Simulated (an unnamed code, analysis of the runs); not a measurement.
# linear Ag chain: one bond drawn out, part 3 of 4

How fast does the current decay across a gap in a linear Ag chain?

unnamed code; DFT PBEsol, plane waves, PAW; relaxation of a chain's period (the session's first sound run).

So far, conductance of the junction (G₀): step 4 (transmission between the leads, stretch of the bond -0.2 Å) 0.996; step 5 (stretch of the bond 0.3 Å) 0.984.

## (7) Transmission, stretch of the bond 0.7 Å

This step: DFT PBEsol, plane waves, PAW; transmission of a junction in a chain (unnamed code).

The bond is now opened by 0.7 Å, the other bonds kept.

The cell differs from the one that the last finished run ended in (c 31.450 → 31.850 Å).

The input, input.yaml:

```yaml
crystal:
  lattice:
    - [7.5, 0.0, 0.0]
    - [0.0, 7.5, 0.0]
    - [0.0, 0.0, 31.8497076544]
  atoms:
    - { symbol: Ag, position: [0.5, 0.5, 0.0] }
    - { symbol: Ag, position: [0.5, 0.5, 0.081501815] }
    - { symbol: Ag, position: [0.5, 0.5, 0.163003629] }
    - { symbol: Ag, position: [0.5, 0.5, 0.244505444] }
    - { symbol: Ag, position: [0.5, 0.5, 0.326007259] }
    - { symbol: Ag, position: [0.5, 0.5, 0.407509073] }
    - { symbol: Ag, position: [0.5, 0.5, 0.510989112] }
    - { symbol: Ag, position: [0.5, 0.5, 0.592490927] }
    - { symbol: Ag, position: [0.5, 0.5, 0.673992741] }
    - { symbol: Ag, position: [0.5, 0.5, 0.755494556] }
    - { symbol: Ag, position: [0.5, 0.5, 0.836996371] }
    - { symbol: Ag, position: [0.5, 0.5, 0.918498185] }
kpoints:
  mp_grid: { grid: [1, 1, 4] }
scf:
  occupations: { method: fermi_dirac, width: 0.05 }
hamiltonian:
  xc: pbesol
output:
  transmission:
    e_range: [-2, 2]
    de: 0.035
    kmesh: [1, 1]
    reduced_basis: true
    leads: [[11, 0]]
  dos: { projected: true, e_range: [-4, 3] }
  write_potential: true
  write_density: true
  volumetric_format: npy
```

The run is started by

```console
$ dft run input.yaml --threads 4 --pin off --max-ram 8192MiB --backend cpu --events-out ev --progress --plain --runs-dir out
```

Numbers of over 12 decimals in the logs are rounded to 6 here.

Output:

```text
[...]
Crystal: 12 atoms, lattice volume = 1791.546 Å³
Basis set: ecut = 420 eV, 35075 PW (Γ)
Bands: 137, of which v1, the nominal top of the filled ones, is band 114 counted from 1 (113 counted from 0)
Symmetry: 16 space group operations
[...]
k-points: 3 of 4
[...]
basis      : 497 plane waves across, 40 finite elements along
  points     : 1, standing for a mesh of 1 x 1
[...]
filled         : 7.3 meV over the level at which it is neutral
    channels       : 1.000000e0 a spin
[...]
junction   : crystal 0 to crystal 0, -0.60 to 28.65 Å
    transmission   : 8.891856e-1 a spin
[...]
conductance    : 1.2240e14 S/m² at 300 K (1.2240e14 on every other energy)
[...]
resistance     : 9.1017e-4 Ω µm² beyond half of each lead's own
[key lines of the parts left out:]
SCF converged after 8 iterations
Free energy (F): -90245.637502 eV
Fermi energy:    -2.701932 eV
```

Wall time 45 s (4 threads of Arm Neoverse V2, shared host); peak memory 3.1 GiB; 2.8 min of CPU time.

Transmission, one spin against energy, zero at the Fermi level:

```tsv
energy (eV)	transmission, one spin
-2.0000	0.571
-1.7550	0.154
-1.5100	0
-1.2650	0
-0.9850	0.461
-0.7400	0.727
-0.4950	0.800
-0.2500	0.862
-0.0050	0.889
0.2400	0.881
0.4850	0.871
0.7650	0.880
1.0100	0.898
1.2550	0.915
1.5000	0.929
1.7450	0.939
```

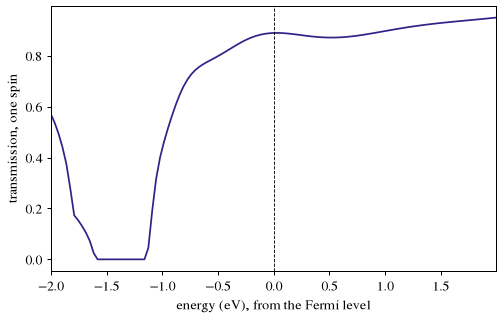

Transmission, one spin against energy.

The conductance is 0.889 G₀, with 1 channel a spin open in the lead. The conductance is 0.90 times that of the last run that gave one. The lead's Hamiltonian steps by 2.5 meV, which the program lets pass, though it counts in the error estimate.

## (8) Transmission, stretch of the bond 1.2 Å

The bond is now opened by 1.2 Å, the other bonds kept.

The cell differs from the one that the last finished run ended in (c 31.850 → 32.350 Å).

input.yaml, the sections that differ from step 7:

```yaml
crystal:
  lattice:
    - [7.5, 0.0, 0.0]
    - [0.0, 7.5, 0.0]
    - [0.0, 0.0, 32.3497076544]
  atoms:
    - { symbol: Ag, position: [0.5, 0.5, 0.0] }
    - { symbol: Ag, position: [0.5, 0.5, 0.080242115] }
    - { symbol: Ag, position: [0.5, 0.5, 0.160484231] }
    - { symbol: Ag, position: [0.5, 0.5, 0.240726346] }
    - { symbol: Ag, position: [0.5, 0.5, 0.320968461] }
    - { symbol: Ag, position: [0.5, 0.5, 0.401210576] }
    - { symbol: Ag, position: [0.5, 0.5, 0.518547308] }
    - { symbol: Ag, position: [0.5, 0.5, 0.598789424] }
    - { symbol: Ag, position: [0.5, 0.5, 0.679031539] }
    - { symbol: Ag, position: [0.5, 0.5, 0.759273654] }
    - { symbol: Ag, position: [0.5, 0.5, 0.839515769] }
    - { symbol: Ag, position: [0.5, 0.5, 0.919757885] }
# kpoints, scf, hamiltonian, output: as in step 7
```

Output:

```text
[...]
Crystal: 12 atoms, lattice volume = 1819.671 Å³
Basis set: ecut = 420 eV, 35573 PW (Γ)
Bands: 137, of which v1, the nominal top of the filled ones, is band 114 counted from 1 (113 counted from 0)
Symmetry: 16 space group operations
[...]
k-points: 3 of 4
[...]
basis      : 497 plane waves across, 41 finite elements along
  points     : 1, standing for a mesh of 1 x 1
[...]
filled         : 13.4 meV over the level at which it is neutral
    channels       : 1.000000e0 a spin
[...]
junction   : crystal 0 to crystal 0, -0.60 to 29.15 Å
    transmission   : 6.368155e-1 a spin
[...]
conductance    : 8.7530e13 S/m² at 300 K (8.7519e13 on every other energy)
[...]
resistance     : 4.1649e-3 Ω µm² beyond half of each lead's own
[key lines of the parts left out:]
SCF converged after 8 iterations
Free energy (F): -90245.393785 eV
Fermi energy:    -2.712141 eV
```

Run time: 36 s. Hardware: 4 threads; peak memory 3.2 GiB.

The conductance is 0.635 G₀, with 1 channel a spin open in the lead. The conductance is 0.72 times that of the last run that gave one. The lead's Hamiltonian steps by 3.7 meV, which the program lets pass, though it counts in the error estimate.

## (9) Transmission between the leads, stretch of the bond 1.8 Å

The bond is now opened by 1.8 Å, the other bonds kept.

The cell differs from the one that the last finished run ended in (c 32.350 → 32.950 Å).

The input, input.yaml:

```yaml
crystal:
  lattice:
    - [7.5, 0.0, 0.0]
    - [0.0, 7.5, 0.0]
    - [0.0, 0.0, 32.9497076544]
  atoms:
    - { symbol: Ag, position: [0.5, 0.5, 0.0] }
    - { symbol: Ag, position: [0.5, 0.5, 0.078780941] }
    - { symbol: Ag, position: [0.5, 0.5, 0.157561882] }
    - { symbol: Ag, position: [0.5, 0.5, 0.236342823] }
    - { symbol: Ag, position: [0.5, 0.5, 0.315123764] }
    - { symbol: Ag, position: [0.5, 0.5, 0.393904704] }
    - { symbol: Ag, position: [0.5, 0.5, 0.527314355] }
    - { symbol: Ag, position: [0.5, 0.5, 0.606095296] }
    - { symbol: Ag, position: [0.5, 0.5, 0.684876236] }
    - { symbol: Ag, position: [0.5, 0.5, 0.763657177] }
    - { symbol: Ag, position: [0.5, 0.5, 0.842438118] }
    - { symbol: Ag, position: [0.5, 0.5, 0.921219059] }
kpoints:
  mp_grid: { grid: [1, 1, 4] }
scf:
  occupations: { method: fermi_dirac, width: 0.05 }
hamiltonian:
  xc: pbesol
output:
  transmission:
    e_range: [-2, 2]
    de: 0.035
    kmesh: [1, 1]
    reduced_basis: true
    leads: [[11, 0]]
  dos: { projected: true, e_range: [-4, 3] }
  write_potential: true
  write_density: true
  volumetric_format: npy
  elf: true
```

Output:

```text
[...]
Crystal: 12 atoms, lattice volume = 1853.421 Å³
Basis set: ecut = 420 eV, 36319 PW (Γ)
Bands: 137, of which v1, the nominal top of the filled ones, is band 114 counted from 1 (113 counted from 0)
Symmetry: 16 space group operations
[...]
k-points: 3 of 4
[...]
basis      : 497 plane waves across, 42 finite elements along
  points     : 1, standing for a mesh of 1 x 1
[...]
filled         : 20.2 meV over the level at which it is neutral
    channels       : 1.000000e0 a spin
[...]
junction   : crystal 0 to crystal 0, -0.60 to 29.75 Å
    transmission   : 2.937212e-1 a spin
[...]
conductance    : 4.0305e13 S/m² at 300 K (4.0296e13 on every other energy)
[...]
resistance     : 1.7551e-2 Ω µm² beyond half of each lead's own
[key lines of the parts left out:]
SCF converged after 9 iterations
Free energy (F): -90245.261878 eV
Fermi energy:    -2.723131 eV
```

The job ended after 38 s (4 threads; peak memory 3.3 GiB; 2.4 min of CPU time).

Transmission, one spin against energy, zero at the Fermi level:

```tsv
energy (eV)	transmission, one spin
-2.0000	0.00913
-1.7550	0.00189
-1.5100	0
-1.2650	0
-0.9850	0.0633
-0.7400	0.148
-0.4950	0.186
-0.2500	0.251
-0.0050	0.294
0.2400	0.278
0.4850	0.267
0.7650	0.289
1.0100	0.332
1.2550	0.380
1.5000	0.426
1.7450	0.469
```

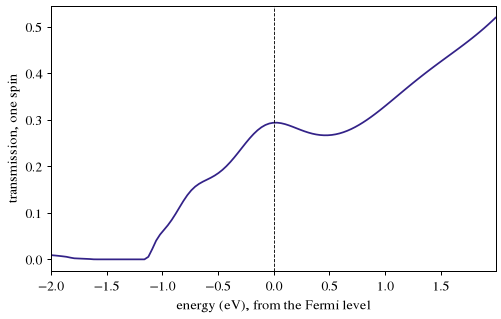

Transmission, one spin, plotted against energy.

The conductance is 0.293 G₀, with 1 channel a spin open in the lead. The conductance is 0.46 times that of the last run that gave one. The lead's Hamiltonian steps by 4.5 meV, which the program lets pass, though it counts in the error estimate.

## (10) Conductance and thermopower from T(E)

This step: Landauer integrals over the computed T(E), interpolated linearly between its energies (analysis of the runs above).

This step gave:

- conductance at 300 K, interpolated from T(E): 0.2925 G₀
- thermopower at 300 K: -0.6350 μV/K
- Lorenz number over L0: 0.9867

T(E) held rigid; rough near sharp steps of T(E). Conductance at 300 K against shift of the leads' level:

```tsv
shift of the leads' level (eV)	conductance at 300 K (G₀)
-1.0	0.0581
-0.8	0.128
-0.6	0.171
-0.4	0.207
-0.2	0.264
0.0	0.292
0.2	0.282
0.4	0.268
0.6	0.272
0.8	0.295
1.0	0.330
1.2	0.370
1.4	0.408
1.6	0.443
```

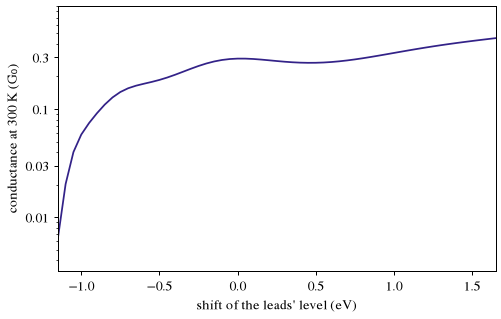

Conductance at 300 K against shift of the leads' level.

T(E) held rigid; rough near sharp steps of T(E). Thermopower at 300 K against shift of the leads' level:

```tsv
shift of the leads' level (eV)	thermopower at 300 K (μV/K)
-1.0	-42.7
-0.8	-19.4
-0.6	-5.83
-0.4	-8.92
-0.2	-7.01
0.0	-0.635
0.2	2.27
0.4	0.867
0.6	-1.85
0.8	-3.75
1.0	-4.30
1.2	-3.91
1.4	-3.28
1.6	-2.92
```

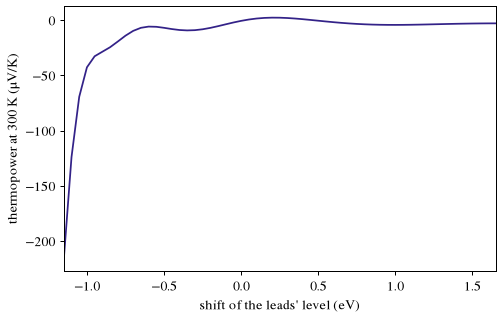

Thermopower at 300 K against shift of the leads' level.

The two levels move by half the bias each and T(E) is held rigid. The current from the zero-bias T(E) by bias:

```tsv
bias (V)	current from the zero-bias T(E) (μA)
0.000	0
0.100	2.26
0.200	4.50
0.300	6.71
0.400	8.85
0.500	10.9
0.600	12.9
0.700	14.9
0.800	16.8
0.900	18.6
1.000	20.3
1.100	22.1
1.200	23.8
1.300	25.5
1.400	27.2
1.500	28.9
1.600	30.6
1.700	32.2
1.800	33.8
1.900	35.3
2.000	36.8
```

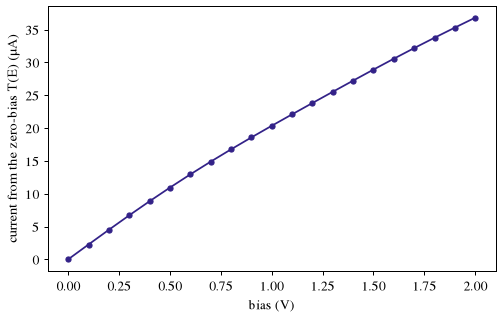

Current from the zero-bias T(E) against bias.

The thermopower is -0.635 μV/K. The Lorenz ratio is 0.99, where the Wiedemann-Franz law gives 1. Moving the level by up to 0.1 eV either way gives -3.8 to 1.5 μV/K.

## (11) The open system, stretch of the bond 2.5 Å

This step: DFT PBEsol, plane waves, PAW; transmission of a junction in a chain (unnamed code).

The bond is now opened by 2.5 Å, the other bonds kept.

The cell differs from the one that the last finished run ended in (c 32.950 → 33.650 Å).

The input, input.yaml:

```yaml
crystal:
  lattice:
    - [7.5, 0.0, 0.0]
    - [0.0, 7.5, 0.0]
    - [0.0, 0.0, 33.6497076544]
  atoms:
    - { symbol: Ag, position: [0.5, 0.5, 0.0] }
    - { symbol: Ag, position: [0.5, 0.5, 0.077142096] }
    - { symbol: Ag, position: [0.5, 0.5, 0.154284192] }
    - { symbol: Ag, position: [0.5, 0.5, 0.231426287] }
    - { symbol: Ag, position: [0.5, 0.5, 0.308568383] }
    - { symbol: Ag, position: [0.5, 0.5, 0.385710479] }
    - { symbol: Ag, position: [0.5, 0.5, 0.537147425] }
    - { symbol: Ag, position: [0.5, 0.5, 0.614289521] }
    - { symbol: Ag, position: [0.5, 0.5, 0.691431617] }
    - { symbol: Ag, position: [0.5, 0.5, 0.768573713] }
    - { symbol: Ag, position: [0.5, 0.5, 0.845715808] }
    - { symbol: Ag, position: [0.5, 0.5, 0.922857904] }
kpoints:
  mp_grid: { grid: [1, 1, 4] }
scf:
  occupations: { method: fermi_dirac, width: 0.05 }
hamiltonian:
  xc: pbesol
output:
  transmission:
    e_range: [-2, 2]
    de: 0.035
    kmesh: [1, 1]
    reduced_basis: true
    leads: [[11, 0]]
  dos: { projected: true, e_range: [-4, 3] }
  write_potential: true
  write_density: true
  volumetric_format: npy
```

Output:

```text
[...]
Crystal: 12 atoms, lattice volume = 1892.796 Å³
Basis set: ecut = 420 eV, 37049 PW (Γ)
Bands: 137, of which v1, the nominal top of the filled ones, is band 114 counted from 1 (113 counted from 0)
Symmetry: 16 space group operations
[...]
k-points: 3 of 4
[...]
basis      : 497 plane waves across, 43 finite elements along
  points     : 1, standing for a mesh of 1 x 1
[...]
filled         : 24.6 meV over the level at which it is neutral
    channels       : 1.000000e0 a spin
[...]
junction   : crystal 0 to crystal 0, -0.60 to 30.45 Å
    transmission   : 8.169144e-2 a spin
[...]
conductance    : 1.1205e13 S/m² at 300 K (1.1203e13 on every other energy)
[...]
resistance     : 8.1985e-2 Ω µm² beyond half of each lead's own
[key lines of the parts left out:]
SCF converged after 8 iterations
Free energy (F): -90245.215929 eV
Fermi energy:    -2.743193 eV
```

Wall time 43 s (4 threads); peak memory 3.3 GiB.

The transmission, one spin by energy, zero at the Fermi level:

```tsv
energy (eV)	transmission, one spin
-2.0000	7.8e-4
-1.7550	1.4e-4
-1.5100	0
-1.2650	0
-0.9850	0.0142
-0.7400	0.0348
-0.4950	0.0450
-0.2500	0.0656
-0.0050	0.0817
0.2400	0.0784
0.4850	0.0769
0.7650	0.0884
1.0100	0.109
1.2550	0.135
1.5000	0.164
1.7450	0.195
```

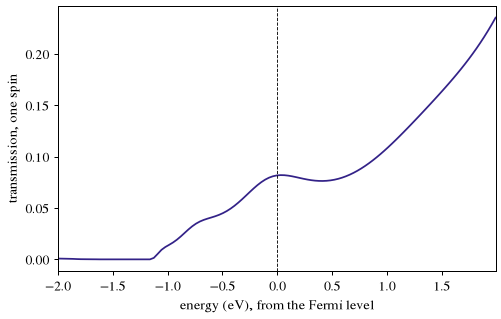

Transmission, one spin, plotted against energy.

The conductance is 0.0813 G₀, with 1 channel a spin open in the lead. The conductance is 0.28 times that of the last run that gave one. The lead's Hamiltonian steps by 4.8 meV, which the program lets pass, though it counts in the error estimate.

## (12) Transmission, stretch of the bond 3.3 Å

The bond is now opened by 3.3 Å, the other bonds kept.

The cell differs from the one that the last finished run ended in (c 33.650 → 34.450 Å).

input.yaml, the sections that differ from step 11:

```yaml
crystal:
  lattice:
    - [7.5, 0.0, 0.0]
    - [0.0, 7.5, 0.0]
    - [0.0, 0.0, 34.4497076544]
  atoms:
    - { symbol: Ag, position: [0.5, 0.5, 0.0] }
    - { symbol: Ag, position: [0.5, 0.5, 0.075350682] }
    - { symbol: Ag, position: [0.5, 0.5, 0.150701364] }
    - { symbol: Ag, position: [0.5, 0.5, 0.226052046] }
    - { symbol: Ag, position: [0.5, 0.5, 0.301402729] }
    - { symbol: Ag, position: [0.5, 0.5, 0.376753411] }
    - { symbol: Ag, position: [0.5, 0.5, 0.547895907] }
    - { symbol: Ag, position: [0.5, 0.5, 0.623246589] }
    - { symbol: Ag, position: [0.5, 0.5, 0.698597271] }
    - { symbol: Ag, position: [0.5, 0.5, 0.773947954] }
    - { symbol: Ag, position: [0.5, 0.5, 0.849298636] }
    - { symbol: Ag, position: [0.5, 0.5, 0.924649318] }
# kpoints, scf, hamiltonian, output: as in step 11
```

Output:

```text
[...]
Crystal: 12 atoms, lattice volume = 1937.796 Å³
Basis set: ecut = 420 eV, 37891 PW (Γ)
Bands: 137, of which v1, the nominal top of the filled ones, is band 114 counted from 1 (113 counted from 0)
Symmetry: 16 space group operations
[...]
k-points: 3 of 4
[...]
basis      : 497 plane waves across, 44 finite elements along
  points     : 1, standing for a mesh of 1 x 1
[...]
filled         : 26.3 meV over the level at which it is neutral
    channels       : 1.000000e0 a spin
[...]
junction   : crystal 0 to crystal 0, -0.60 to 31.25 Å
    transmission   : 1.579945e-2 a spin
[...]
conductance    : 2.1687e12 S/m² at 300 K (2.1685e12 on every other energy)
[...]
resistance     : 4.5384e-1 Ω µm² beyond half of each lead's own
[key lines of the parts left out:]
SCF converged after 9 iterations
Free energy (F): -90245.205491 eV
Fermi energy:    -2.775016 eV
```

It took 44 s on 4 threads; peak memory 3.4 GiB; 2.7 min of CPU time.

(Part 3 of 4 ends here.)

[Logs are printed without paths, hosts, clocks, repeated set-up lines and the standing remarks that a program may print on its own settings, such as how far it seeks lower states.]

[Hosts, paths, dates, database ids (printed as entryN), source tags and the programs' standing remarks are cut or masked in the printed files.]
